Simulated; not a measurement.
# NaYbS2: single-point calculation (part 1 of 2)

- system: NaYbS2 (R-3m, 4 atoms in the cell)
- method: DFT PBE+U, scalar-relativistic, plane waves, PAW, Ueff = 6 eV on Yb f, spin-polarised

It belongs to a series of runs on one base structure; here: coarse mesh, to find the state of the open shells. Figures and captions count atoms from 1; the log counts them from 0 in places.

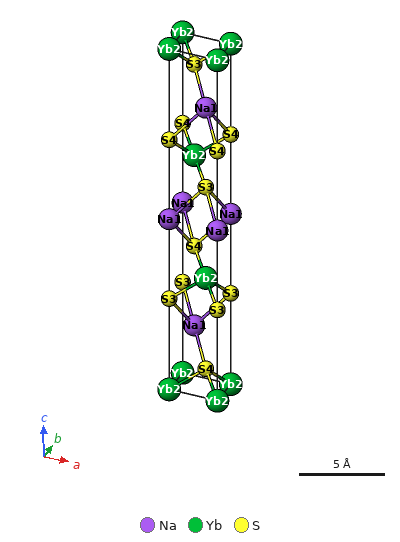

Figure 1. The input geometry (ball-and-stick view of the cell 3 times as large as that of the calculation, set on its symmetry axes, seen slightly off an axis; atoms are numbered from 1 in the order of the input).

Input file:
```yaml
crystal:
  lattice:
    - [1.9209846549, 1.1090810076, 6.973907341]
    - [-1.9209846549, 1.1090810076, 6.973907341]
    - [0.0, -2.2181620153, 6.973907341]
  atoms:
    - { symbol: Na, position: [0.5, 0.5, 0.5] }
    - { symbol: Yb, position: [0.0, 0.0, 0.0], spin: 1.0 }
    - { symbol: S, position: [0.2667, 0.2667, 0.2667] }
    - { symbol: S, position: [0.7333, 0.7333, 0.7333] }
basis:
  ecutwfc: 420
  ecutrho_ratio: 4
kpoints:
  mp_grid: { grid: [4, 4, 4] }
hamiltonian:
  xc: pbe
  hubbard: { sites: [{ species: Yb, l: f, u_eff: 6.0 }] }
scf:
  occupations: { method: gaussian, width: 0.05 }
output:
  forces: true
  stress: true
  eigenvalues: true
  populations: true
  hubbard: { sites: [{ species: Yb, l: f }] }
magnetization:
  spin_polarized: true
```

Launch command:
```bash
dft run input.yaml --threads 2 --pin off --max-ram 2662MiB --backend cpu --events-out ev --progress --plain --runs-dir out
```

The program's output:
```
basis.fft_grid_basis auto: the FFT boxes are laid along the combinations [[1, 0, -1], [0, 1, -1], [0, 0, 1]] of the cell's own vectors, 3.842, 3.842 and 7.318 Å long. The dense box has 27×27×50 points. Along the cell's own vectors, as sized, it would have 50×50×50, 3.43 times as many. Of the 12 symmetry operations that the crystal satisfies within crystal.symmetry.tolerance (time reversal apart; of a slab, those that keep its plane) the dense box along the cell's own vectors carries 12, and the one as laid loses 8 of those. basis.fft_grid_basis: typed keeps the cell's own vectors: state it where this run's energies or levels are differenced outside the engine with another run's, or held beside a run that keeps those vectors.
Na: projections on atomic orbitals take those of the free atom [He] 2s2 2p6 3s1, of charge +0.00 (hamiltonian.pseudopotentials.projection_atoms); the dataset's partial waves leave at most 1.8e-8 of an orbital's norm unspanned inside its sphere
Yb: projections on atomic orbitals take those of the free atom [Kr 4d10] 4f14 5s2 5p6 5d0 6s2, of charge +0.00 (hamiltonian.pseudopotentials.projection_atoms); the dataset's partial waves leave at most 1.5e-4 of an orbital's norm unspanned inside its sphere
S: projections on atomic orbitals take those of the free atom [Ne] 3s2 3p4, of charge +0.00 (hamiltonian.pseudopotentials.projection_atoms); the dataset's partial waves leave at most 1.6e-7 of an orbital's norm unspanned inside its sphere
Engine: dft, aarch64-unknown-linux-gnu
Pseudopotentials: kind: paw
Pseudopotential: Na, paw, valence charge 9, recommended cutoff 420 eV (normal), Na.paw
Pseudopotential: Yb, paw, valence charge 24, recommended cutoff 420 eV (normal), Yb.paw
Pseudopotential: S, paw, valence charge 6, recommended cutoff 420 eV (normal), S.paw
Functional definition: PBE
  parameter kappa = 0.804
  parameter beta = 0.06672455060314922
  exchange = pbe_x(kappa = kappa, mu = beta*pi^2/3)
  correlation = pbe_c(beta = beta)
Crystal: 4 atoms, lattice volume = 89.149 Å³
Basis set: ecut = 420 eV, 1733 PW (Γ), FFT grids on a1−a3, a2−a3, a3, exchange–correlation on 54×54×100 points (8 copies of the dense FFT grid, shifted against one another)
Bands: 31, of which v1, the nominal top of the filled ones, is band 23 counted from 1 (22 counted from 0)
Symmetry: 12 space group operations
Space group: R-3m (ITA 166), of the structure as read, at distance tolerance 4.5e-5 Å
Magnetic group: BNS 166.97 (UNI 1327), of the structure as read, at distance tolerance 4.5e-5 Å
k-points: 13 of 64
Non-local potential: Na, projectors of the file, l = 0: 3, l = 1: 2, l = 2: 1
Non-local potential: Yb, projectors of the file, l = 0: 3, l = 1: 2, l = 2: 2, l = 3: 3
Non-local potential: S, projectors of the file, l = 0: 2, l = 1: 2, l = 2: 2
PAW form: soft (Blöchl's): semilocal exchange-correlation on the pseudo side does not see the compensation charge
PAW one-centre angular grid: Na, 110 points (default); XC on 64 Gauss nodes
PAW one-centre angular grid: Yb, 590 points (default); XC on 64 Gauss nodes
PAW one-centre angular grid: S, 110 points (default); XC on 64 Gauss nodes
Initial density: superposition of atomic densities (chi_scale 0.1, normalization cell, long waves kept (reshape's long-wave potential 0.23 eV rms))
Initial wavefunctions: pseudopotential atomic-orbital guess
Functional: x = pbe(κ = 0.804, μ = 0.2195149727645171), c = pbe(β = 0.06672455060314922)
iter 1 solved again at ethr=2.66e-3 eV; its pass at ethr=3.10e-3 eV (dr2=1.20e0 eV) is discarded
SCF iter   1: F=—  HF=-17090.628193 eV  |F-HF|=—  |Δ(HF+E_count)|=         —  Δρ=3.41e-2 (↑3.41e-2 ↓3.16e-2)  dr2=4.31e0  dr2_m=2.08e-3  M=1.000 μB ∫|m|=1.000 μB  β_m=0.30  ethr=2.66e-3  ⟨swp⟩=1.0  Hψ=4524  notcnv=0
preconditioner: auto → Resta (q_TF=auto, 2.434 Å⁻¹)  ε∞=4.4  [insulator: Δε(μ)=0.238 eV  Ē_g=12.534 eV  σ=0.050 eV  W_gap=1.00  n_scr=28 (ndim 8)  ℏωp=23.3 eV  f_vac=0.000  D(μ)=0.00/eV (n_scr^D=0)  ε∞_Penn≈4.4]
spin=Collinear: Resta preconditioning applied to the charge; magnetization (m = ρ↑ − ρ↓) channel mixes plain (no charge-response kernel on spin).
SCF iter   2: F=—  HF=-17090.473035 eV  |F-HF|=—  |Δ(HF+E_count)|=   1.55e-1  Δρ=1.83e-2 (↑1.83e-2 ↓1.54e-2)  dr2=1.28e0  dr2_m=4.48e-3  M=0.983 μB ∫|m|=0.983 μB  β_m=0.37  ethr=2.66e-3  ⟨swp⟩=2.5  Hψ=1702  notcnv=0
SCF iter   3: F=—  HF=-17090.526278 eV  |F-HF|=—  |Δ(HF+E_count)|=   5.32e-2  Δρ=1.40e-2 (↑1.05e-2 ↓1.40e-2)  dr2=6.46e-1  dr2_m=4.18e-3  M=1.000 μB ∫|m|=1.001 μB  β_m=0.45  ethr=2.66e-3  ⟨swp⟩=2.1  Hψ=1165  notcnv=0
SCF iter   4: F=—  HF=-17090.676048 eV  |F-HF|=—  |Δ(HF+E_count)|=   1.50e-1  Δρ=3.73e-3 (↑3.73e-3 ↓3.67e-3)  dr2=3.00e-2  dr2_m=1.91e-3  M=1.000 μB ∫|m|=1.006 μB  β_m=0.59  ethr=1.44e-3  ⟨swp⟩=3.3  Hψ=1816  notcnv=0  defer=2
SCF iter   5: F=—  HF=-17090.686756 eV  |F-HF|=—  |Δ(HF+E_count)|=   1.07e-2  Δρ=1.21e-3 (↑1.21e-3 ↓1.21e-3)  dr2=5.74e-3  dr2_m=1.94e-6  M=1.000 μB ∫|m|=1.000 μB  β_m=0.79  ethr=6.66e-5  ⟨swp⟩=2.6  Hψ=1889  notcnv=0
SCF iter   6: F=—  HF=-17090.692502 eV  |F-HF|=—  |Δ(HF+E_count)|=   5.75e-3  Δρ=1.36e-3 (↑4.45e-4 ↓1.36e-3)  dr2=3.55e-3  dr2_m=3.08e-4  M=1.000 μB ∫|m|=1.000 μB  β_m=0.89  ethr=1.28e-5  ⟨swp⟩=2.0  Hψ=1523  notcnv=0
SCF iter   7: F=—  HF=-17090.694380 eV  |F-HF|=—  |Δ(HF+E_count)|=   1.88e-3  Δρ=4.13e-4 (↑2.55e-4 ↓4.13e-4)  dr2=4.04e-4  dr2_m=5.38e-5  M=1.000 μB ∫|m|=1.000 μB  β_m=0.94  ethr=7.89e-6  ⟨swp⟩=2.7  Hψ=1340  notcnv=0
SCF iter   8: F=—  HF=-17090.694721 eV  |F-HF|=—  |Δ(HF+E_count)|=   3.41e-4  Δρ=3.34e-4 (↑7.83e-5 ↓3.34e-4)  dr2=1.67e-4  dr2_m=2.67e-5  M=1.000 μB ∫|m|=1.000 μB  β_m=0.97  ethr=8.98e-7  ⟨swp⟩=2.3  Hψ=1242  notcnv=0
SCF iter   9: F=—  HF=-17089.667428 eV  |F-HF|=—  |Δ(HF+E_count)|=         —  Δρ=9.83e-2 (↑5.98e-2 ↓9.83e-2)  dr2=1.69e0  dr2_m=5.07e0  M=-0.750 μB ∫|m|=0.750 μB  β_m=0.97  ethr=3.71e-7  ⟨swp⟩=2.0  Hψ=1377  notcnv=0
Mixer restart at iter 9: flushing history
SCF iter  10: F=—  HF=-17092.283536 eV  |F-HF|=—  |Δ(HF+E_count)|=    2.62e0  Δρ=2.02e-2 (↑2.02e-2 ↓1.61e-2)  dr2=2.55e-1  dr2_m=2.35e-1  M=-0.716 μB ∫|m|=0.723 μB  β_m=0.89  ethr=3.71e-7  ⟨swp⟩=8.2  Hψ=4703  notcnv=0
SCF iter  11: F=—  HF=-17091.082001 eV  |F-HF|=—  |Δ(HF+E_count)|=    1.20e0  Δρ=2.18e-2 (↑2.18e-2 ↓1.58e-2)  dr2=1.03e0  dr2_m=1.03e-2  M=-0.749 μB ∫|m|=0.757 μB  β_m=0.68  ethr=3.71e-7  ⟨swp⟩=5.8  Hψ=3901  notcnv=0
SCF iter  12: F=—  HF=-17090.234432 eV  |F-HF|=—  |Δ(HF+E_count)|=   8.48e-1  Δρ=5.96e-3 (↑5.96e-3 ↓2.59e-3)  dr2=4.53e-2  dr2_m=6.27e-3  M=-0.750 μB ∫|m|=0.762 μB  β_m=0.61  ethr=3.71e-7  ⟨swp⟩=6.1  Hψ=3886  notcnv=0
SCF iter  13: F=—  HF=-17090.262524 eV  |F-HF|=—  |Δ(HF+E_count)|=   2.81e-2  Δρ=3.29e-3 (↑3.29e-3 ↓2.40e-3)  dr2=2.21e-2  dr2_m=2.93e-4  M=-0.748 μB ∫|m|=0.760 μB  β_m=0.81  ethr=3.71e-7  ⟨swp⟩=4.1  Hψ=2563  notcnv=0
SCF iter  14: F=—  HF=-17090.295069 eV  |F-HF|=—  |Δ(HF+E_count)|=   3.25e-2  Δρ=2.96e-3 (↑2.96e-3 ↓5.09e-4)  dr2=8.65e-3  dr2_m=2.00e-3  M=-0.746 μB ∫|m|=0.757 μB  β_m=0.88  ethr=3.71e-7  ⟨swp⟩=3.7  Hψ=2284  notcnv=0
SCF iter  15: F=—  HF=-17090.302183 eV  |F-HF|=—  |Δ(HF+E_count)|=   7.11e-3  Δρ=1.57e-3 (↑1.57e-3 ↓1.27e-4)  dr2=2.24e-3  dr2_m=5.68e-4  M=-0.737 μB ∫|m|=0.749 μB  β_m=0.81  ethr=3.71e-7  ⟨swp⟩=3.1  Hψ=1803  notcnv=0
SCF iter  16: F=—  HF=-17090.301392 eV  |F-HF|=—  |Δ(HF+E_count)|=   7.91e-4  Δρ=9.63e-4 (↑3.14e-4 ↓9.63e-4)  dr2=6.90e-4  dr2_m=2.74e-4  M=-0.706 μB ∫|m|=0.718 μB  β_m=0.90  ethr=3.71e-7  ⟨swp⟩=3.1  Hψ=1793  notcnv=0
SCF iter  17: F=—  HF=-17090.304425 eV  |F-HF|=—  |Δ(HF+E_count)|=   3.03e-3  Δρ=5.74e-4 (↑5.74e-4 ↓4.17e-4)  dr2=8.90e-4  dr2_m=2.29e-5  M=-0.705 μB ∫|m|=0.717 μB  β_m=0.95  ethr=3.71e-7  ⟨swp⟩=2.2  Hψ=1366  notcnv=0
Initial density: handed on by an earlier stage of this run
```

Time and hardware: the PBE+U single point behind this (4 atoms in its input) needed 15 s (wall time) on 2 threads of Arm Neoverse V2, with a peak memory of 0.42 GiB. The host was shared, so the time is rough. The program was a development build.
